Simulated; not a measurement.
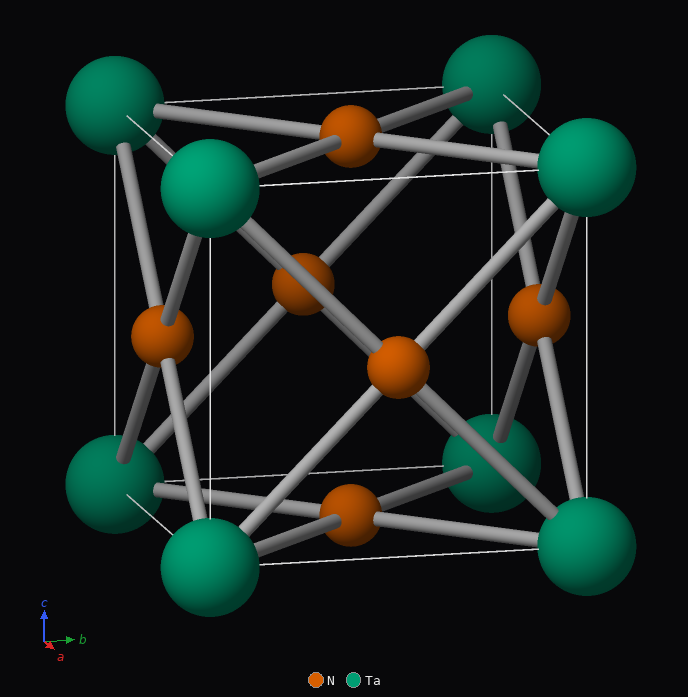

Drawn in the ball-and-stick manner and seen slightly off an axis. The edges of the simulation cell are marked.

Computational set-up: DFT, PAW plane waves, PBE, wavefunction cutoff 420 eV, a 10×10×10 k-point mesh, Fermi-Dirac smearing of 0.086 eV, no spin polarisation. The pressure of the cell is -27 GPa.

### Predict the Bader charges.

Ta +2.53 e; N -0.84 e.

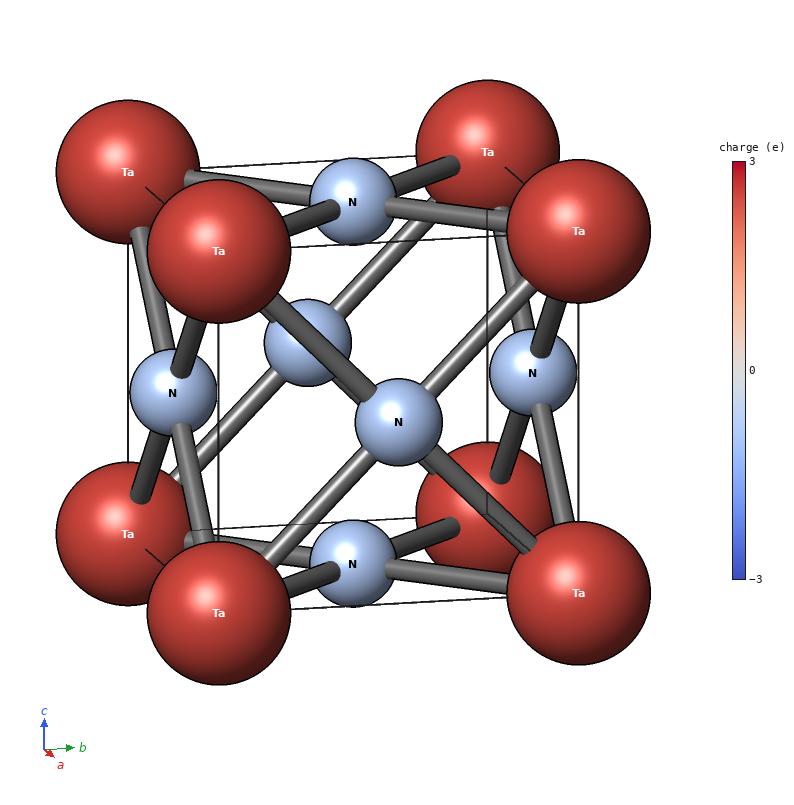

The atoms coloured by those charges.

Its origin is a generated cell, made by putting these elements into a known structure type (the compound may or may not exist in this form). The atoms were relaxed in a fixed cell with DFT, PAW plane waves, PBE.

At this level of theory the cell isn't at rest (stretched, at -27 GPa), so its distances can differ from those at equilibrium, the more so the softer the solid.

The run behind this (4 atoms in its input) needed 14 s of wall time on 2 threads of Intel Xeon Platinum 8375C (Ice Lake). The host was shared, and the program was a development build.
